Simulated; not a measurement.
# GaN/AlN: short-period superlattices, part 2 of 6

How do the layer thicknesses change the gap of GaN/AlN? The crystals are GaN wurtzite(0001) and AlN wurtzite(0001), on a common net of side 3.175 Å (-1.4 % and +1.4 % against typed lattice constants near PBE's). Layer spacings come from each crystal relaxed along the normal on that net, and the joins take bond lengths estimated from both crystals. The stacks are then relaxed. The first steps treat the bulk crystals alone. PBEsol has lattice constants of its own, so the true strain differs.

PBEsol DFT, plane waves, PAW files (the session's first sound run).

So far, gap on the k-mesh (eV): step 3 (the bulk crystal and its band edges, strain -0.014, crystal …) 1.89.

## (4) Relaxing along the normal, strain 0.0144, crystal AlN wurtzite(0001)

System of this step: AlN. Symmetry: P6_3mc, No. 186, hexagonal system. The conventional cell has a = 3.175 Å, b = 3.175 Å, c = 4.969 Å, α = 90.00°, β = 90.00°, γ = 120.00°. Nearest to Al lie 4 N at 1.90 to 1.92 Å. Nearest to N lie 4 Al at 1.90 to 1.92 Å. Farther neighbours and most contacts between anions are not listed.

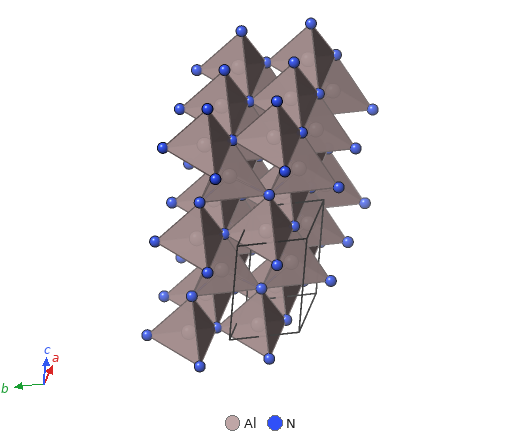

The cell of this step (aluminium light grey, nitrogen blue). 3×2×2 cells are drawn. Some periodic images of atoms are drawn too.

The crystal is held to the common net and relaxed along the normal.

input.yaml

```yaml
crystal:
  lattice:
    - [3.175, 0.0, 0.0]
    - [-1.5875, 2.749630657, 0.0]
    - [0.0, 0.0, 4.9694792332]
  atoms:
    - { symbol: Al, position: [0.3333333333, 0.6666666667, 0.0] }
    - { symbol: "N", position: [0.3333333333, 0.6666666667, 0.382] }
    - { symbol: Al, position: [0.6666666667, 0.3333333333, 0.5] }
    - { symbol: "N", position: [0.6666666667, 0.3333333333, 0.882] }
kpoints:
  mp_grid: { grid: [8, 8, 6] }
scf:
  occupations: { method: fixed }
  max_iter: 120
hamiltonian:
  xc: pbesol
output: {}
relax:
  f_tol: 0.01
  max_steps: 40
  cell: { fix: [a, b, angles] }
```

On the command line:

```sh
$ dft run input.yaml --threads 4 --pin off --max-ram 10240MiB --backend cpu --events-out ev --progress --plain --runs-dir out
```

Numbers of over 12 decimals in the logs are rounded to 6 here.

What it wrote:

```text
[...]
Crystal: 4 atoms, lattice volume = 43.384 Å³
Basis set: ecut = 420 eV, 857 PW (Γ), exchange–correlation on 48×48×72 points (8 copies of the dense FFT grid, shifted against one another)
Bands: 12, of which v1, the nominal top of the filled ones, is band 8 counted from 1 (7 counted from 0)
Symmetry: 12 space group operations
[...]
k-points: 40 of 384 (time reversal used)
[...]
SCF iter   1: F=—  HF=-1811.879310 eV  |F-HF|=—  |Δ(HF+E_count)|=         —  Δρ=1.02e-2  dr2=4.86e-2  ethr=1.77e-3  ⟨swp⟩=4.9  Hψ=2656  notcnv=0  defer=66
[...]
SCF iter   6: F=-1811.865370 eV  HF=-1811.865370 eV  |F-HF|=6.68e-11  |Δ(HF+E_count)|=   7.56e-9  Δρ=7.14e-7  dr2=6.78e-11  ethr=9.43e-11  ⟨swp⟩=1.3  Hψ=1448  notcnv=0
SCF 1 converged in 6 iterations: F = -1811.865370 eV  dr2 = 6.78e-11
[...]
relax step   1: F+E_penalty+E_count = -1811.86536978 eV  Δ(F+E_penalty+E_count) = +0.000e0 eV  max|allowed force component| = 2.235e-1 eV/Å  Δτ_max = 0.0000 Å  P = -6.835 GPa  Ω = 43.384 Å³  fix = [a, b, alpha, beta, gamma]  reactions: a -9.643, b -9.643 GPa  (6 SCF iters, dr2 threshold 1.00e-7 eV, accepted)
Crystal: 4 atoms, lattice volume = 43.151 Å³
[...]
SCF iter   5: F=-1811.870996 eV  HF=-1811.870996 eV  |F-HF|=2.94e-9  |Δ(HF+E_count)|=   2.70e-8  Δρ=5.07e-6  dr2=4.80e-9  ethr=2.50e-9  ⟨swp⟩=3.2  Hψ=1251  notcnv=0
SCF 2 converged in 5 iterations: F = -1811.870996 eV  dr2 = 4.80e-9
[...]
relax step   2: F+E_penalty+E_count = -1811.87099574 eV  Δ(F+E_penalty+E_count) = -5.626e-3 eV  max|allowed force component| = 1.672e-1 eV/Å  Δτ_max = 0.0052 Å  P = -5.977 GPa  Ω = 43.151 Å³  energy of the carried Pulay correction = +7.288e-4 eV  fix = [a, b, alpha, beta, gamma]  reactions: a -9.009, b -9.009 GPa  (5 SCF iters, dr2 threshold 4.00e-7 eV, accepted)
Crystal: 4 atoms, lattice volume = 43.042 Å³
[...]
SCF iter   5: F=-1811.874050 eV  HF=-1811.874050 eV  |F-HF|=7.36e-9  |Δ(HF+E_count)|=   8.87e-9  Δρ=1.00e-5  dr2=2.00e-8  ethr=2.50e-9  ⟨swp⟩=4.0  Hψ=1507  notcnv=0
SCF 3 converged in 5 iterations: F = -1811.874050 eV  dr2 = 2.00e-8
relax step   3: F+E_penalty+E_count = -1811.87404998 eV  Δ(F+E_penalty+E_count) = -3.054e-3 eV  max|allowed force component| = 5.044e-2 eV/Å  Δτ_max = 0.0108 Å  P = -5.749 GPa  Ω = 43.042 Å³  energy of the carried Pulay correction = +1.070e-3 eV  fix = [a, b, alpha, beta, gamma]  reactions: a -8.158, b -8.158 GPa  (5 SCF iters, dr2 threshold 4.00e-7 eV, accepted)
[...]
relax step   4: F+E_penalty+E_count = -1811.87459258 eV  Δ(F+E_penalty+E_count) = -5.426e-4 eV  max|allowed force component| = 5.321e-4 eV/Å  Δτ_max = 0.0014 Å  P = -5.455 GPa  Ω = 42.977 Å³  energy of the carried Pulay correction = +1.273e-3 eV  fix = [a, b, alpha, beta, gamma]  reactions: a -8.157, b -8.157 GPa  (4 SCF iters, dr2 threshold 4.00e-7 eV, accepted)
[...]
relax step   5: F+E_penalty+E_count = -1811.87461408 eV  Δ(F+E_penalty+E_count) = -2.150e-5 eV  max|allowed force component| = 1.816e-4 eV/Å  Δτ_max = 0.0001 Å  P = -5.430 GPa  Ω = 42.971 Å³  energy of the carried Pulay correction = +1.294e-3 eV  fix = [a, b, alpha, beta, gamma]  reactions: a -8.143, b -8.143 GPa  (4 SCF iters, dr2 threshold 6.80e-9 eV, accepted)
[...]
relax step   6: F+E_penalty+E_count = -1811.87339587 eV  Δ(F+E_penalty+E_count) = +1.218e-3 eV  max|allowed force component| = 1.536e-4 eV/Å  Δτ_max = 0.0000 Å  P = -5.479 GPa  Ω = 42.971 Å³  fix = [a, b, alpha, beta, gamma]  reactions: a -8.173, b -8.173 GPa  stress off target by 9.01e-2 GPa on what of the cell is left free  SCF on the basis re-selected at this cell (its energy is not comparable with the rows above)  (5 SCF iters)
[...]
relax step   7: F+E_penalty+E_count = -1811.87343923 eV  Δ(F+E_penalty+E_count) = -4.337e-5 eV  max|allowed force component| = 1.359e-4 eV/Å  Δτ_max = 0.0002 Å  P = -5.430 GPa  Ω = 42.958 Å³  energy of the carried Pulay correction = +3.988e-5 eV  fix = [a, b, alpha, beta, gamma]  reactions: a -8.146, b -8.146 GPa  (4 SCF iters, dr2 threshold 2.03e-8 eV, accepted)
[...]
SCF iter   5: F=-1811.873360 eV  HF=-1811.873360 eV  |F-HF|=2.27e-13  |Δ(HF+E_count)|=  7.05e-12  Δρ=4.90e-8  dr2=2.58e-13  ethr=1.00e-12  ⟨swp⟩=2.9  Hψ=1751  notcnv=0
SCF 8 converged in 5 iterations: F = -1811.873360 eV  dr2 = 2.58e-13
relax step   8: F+E_penalty+E_count = -1811.87336002 eV  Δ(F+E_penalty+E_count) = +7.922e-5 eV  max|allowed force component| = 7.449e-5 eV/Å  Δτ_max = 0.0000 Å  P = -5.431 GPa  Ω = 42.958 Å³  fix = [a, b, alpha, beta, gamma]  reactions: a -8.146, b -8.146 GPa  stress off target by 1.88e-3 GPa on what of the cell is left free  SCF on the basis re-selected at this cell (its energy is not comparable with the rows above)  (5 SCF iters)
[...]
SCF converged after 5 iterations
Free energy (F): -1811.873360 eV
[...]
Internal energy: -1811.873360 eV  (E = F + TS)
E sigma→0 (E₀):  -1811.873360 eV
Fermi energy:    6.953309 eV
[...]
--- Forces (eV/Å), atoms counted from 1 ---
  atom   1  Al     0.00000000    -0.00000000    -0.00007468
  atom   2  N     -0.00000000     0.00000000     0.00007431
  atom   3  Al     0.00000000     0.00000000    -0.00007468
  atom   4  N      0.00000000    -0.00000000     0.00007431
  max |Σ_I F_I| component: 7.50e-7 eV/Å
--- Stress (GPa, compression-positive) ---
       -8.145813       0.000000       0.000000
        0.000000      -8.145813       0.000000
        0.000000       0.000000      -0.001877
  P = ⅓ Tr σ = -5.4312 GPa (-54.312 kbar)
--- Relaxed structure (6 steps of the walk, 6 accepted, 2 SCFs on fresh bases) ---
[...]
cell:  # Å, volume = 42.9581 Å³
    - [3.175000, 0, 0.0]
    - [-1.587500, 2.749631, 0.0]
    - [0.0, 0.0, 4.920707]
  atoms:
    - { symbol: Al, position: [0.333333, 0.666667, -0.00299565] }
    - { symbol: N, position: [0.333333, 0.666667, 0.384996] }
    - { symbol: Al, position: [0.666667, 0.333333, 0.497004] }
    - { symbol: N, position: [0.666667, 0.333333, 0.884996] }
```

It took 3.9 s on 4 threads of Arm Neoverse V1, shared host; peak memory 0.33 GiB; 13 s of CPU time.

The steps of the relaxation:

| step | energy less that of the first step (eV) | largest force component (eV/Å) | pressure (GPa) | volume (Å³) |
| --- | --- | --- | --- | --- |
| 1 | 0.0000 | 0.2235 | -6.83 | 43.38 |
| 2 | -0.0056 | 0.1672 | -5.98 | 43.15 |
| 3 | -0.0087 | 0.0504 | -5.75 | 43.04 |
| 4 | -0.0092 | 0.0005 | -5.46 | 42.98 |
| 5 | -0.0092 | 0.0002 | -5.43 | 42.97 |
| 6* | -0.0080 | 0.0002 | -5.48 | 42.97 |
| 7 | -0.0081 | 0.0001 | -5.43 | 42.96 |
| 8* | -0.0080 | 0.0001 | -5.43 | 42.96 |

Relaxation steps marked * repeat the geometry before them on a plane-wave basis chosen anew for their cell, so energy and pressure can jump there.

Forces are held to the 12 operations that the run works with; a distortion that breaks them can't arise in this run.

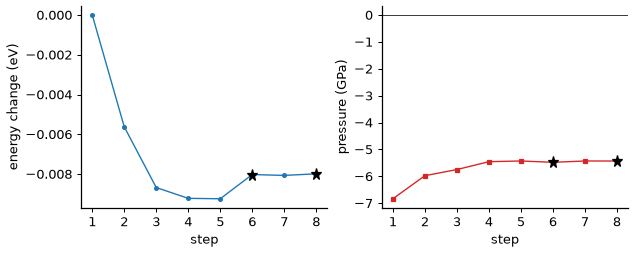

Energy and pressure along the relaxation. Stars mark steps on a basis chosen anew.

```
conventional cell, symmetrised  before  after  change
                         a (Å)   3.175  3.175  -0.0 %
                         b (Å)   3.175  3.175  -0.0 %
                         c (Å)   4.969  4.921  -1.0 %
              volume (Å³/atom)   10.85  10.74  -1.0 %
```

The atoms that moved most (Å, as changes of fractional coordinates times the final cell):

| atom | dx | dy | dz | length |
| --- | --- | --- | --- | --- |
| Al1 | 0.000 | 0.000 | -0.015 | 0.015 |
| N2 | 0.000 | 0.000 | 0.015 | 0.015 |
| N4 | 0.000 | 0.000 | 0.015 | 0.015 |
| Al3 | 0.000 | 0.000 | -0.015 | 0.015 |

The relaxed structure:

```cif
data_structure
_symmetry_space_group_name_H-M 'P 1'
_symmetry_Int_Tables_number 1
_cell_length_a 3.1750
_cell_length_b 3.1750
_cell_length_c 4.9207
_cell_angle_alpha 90.000
_cell_angle_beta 90.000
_cell_angle_gamma 120.000
_cell_volume 42.96
loop_
_atom_site_label
_atom_site_type_symbol
_atom_site_fract_x
_atom_site_fract_y
_atom_site_fract_z
_atom_site_occupancy
Al1 Al 0.33333 0.66667 0.99700 1
N2 N 0.33333 0.66667 0.38500 1
Al3 Al 0.66667 0.33333 0.49700 1
N4 N 0.66667 0.33333 0.88500 1
```

This step gave:

```yaml
free_energy: -1811.8734 eV
fermi_energy: 6.953 eV
pressure: -5.431 GPa
```

The relaxation ends with a largest force component of 7.4e-5 eV/Å.

## (5) The bulk crystal and its band edges, strain 0.0144, crystal AlN wurtzite(0001)

The band edges of the next crystal.

input.yaml

```yaml
crystal:
  lattice:
    - [3.175, 0.0, 0.0]
    - [-1.5875, 2.749630657, 0.0]
    - [0.0, 0.0, 4.9207065885]
  atoms:
    - { symbol: Al, position: [0.3333333333, 0.6666666667, -0.002995648] }
    - { symbol: "N", position: [0.3333333333, 0.6666666667, 0.384995648] }
    - { symbol: Al, position: [0.6666666667, 0.3333333333, 0.497004352] }
    - { symbol: "N", position: [0.6666666667, 0.3333333333, 0.884995648] }
kpoints:
  mp_grid: { grid: [12, 12, 6] }
  band_path: { path: [VBM, CBM], npoints: 24 }
scf:
  occupations: { method: fixed }
  max_iter: 120
hamiltonian:
  xc: pbesol
output:
  eigenvalues: true
checkpoint:
  write: AlN.run
  compress: false
  write_wavefunctions: false
```

What it wrote:

```text
[...]
Crystal: 4 atoms, lattice volume = 42.958 Å³
Basis set: ecut = 420 eV, 857 PW (Γ)
Bands: 12, of which v1, the nominal top of the filled ones, is band 8 counted from 1 (7 counted from 0)
Symmetry: 12 space group operations
[...]
k-points: 76 of 864 (time reversal used)
[...]
SCF iter   1: F=—  HF=-1811.887198 eV  |F-HF|=—  |Δ(HF+E_count)|=         —  Δρ=1.02e-2  dr2=4.77e-2  ethr=1.77e-3  ⟨swp⟩=4.9  Hψ=5060  notcnv=0  defer=131
[...]
SCF iter   6: F=-1811.873641 eV  HF=-1811.873641 eV  |F-HF|=6.16e-11  |Δ(HF+E_count)|=   7.01e-9  Δρ=6.85e-7  dr2=6.48e-11  ethr=8.10e-11  ⟨swp⟩=3.4  Hψ=4794  notcnv=0
SCF 1 converged in 6 iterations: F = -1811.873641 eV  dr2 = 6.48e-11
[...]
SCF converged after 6 iterations
Free energy (F): -1811.873641 eV
[...]
Internal energy: -1811.873641 eV  (E = F + TS)
E sigma→0 (E₀):  -1811.873641 eV
Fermi energy:    6.953273 eV
[...]
--- Band table (eV; the first three rows and the last of 76) ---
  k-point 0: bands = [... 4 lower, 5.7450, 6.4861, 6.4861, 6.9533, 10.6501, 12.8103, 17.2649, 17.2944]
  k-point 1: bands = [... 4 lower, 5.7920, 6.3362, 6.4338, 6.4338, 11.1532, 12.8997, 17.0707, 17.2579]
  k-point 2: bands = [... 4 lower, 5.9217, 5.9217, 6.2922, 6.2922, 12.0831, 13.0328, 16.7485, 17.3057]
  k-point 75: bands = [... 4 lower, 2.9546, 2.9546, 6.1210, 6.1210, 14.1145, 14.1145, 14.4360, 14.4360]
```

Elapsed: 1.9 s, on 4 threads; peak memory 0.33 GiB; 6.8 s of CPU time.

This step gave:

* free energy: -1811.8736 eV
* gap on the k-mesh: 3.697 eV
* gap on path: 3.697 eV, by band count; negative where bands overlap

Levels at VBM (eV): -6.00, -1.21, -1.21, -0.47, -0.47, 0.00, 3.70, 5.86.

The searched edges give 3.70 eV, as on the mesh.

[end of part 2 of 6]

[Logs are printed without paths, hosts, clocks, repeated set-up lines and the standing remarks that a program may print on its own settings, such as how far it seeks lower states.]

[Hosts, paths, dates, database ids (printed as entryN), source tags and the programs' standing remarks are cut or masked in the printed files.]
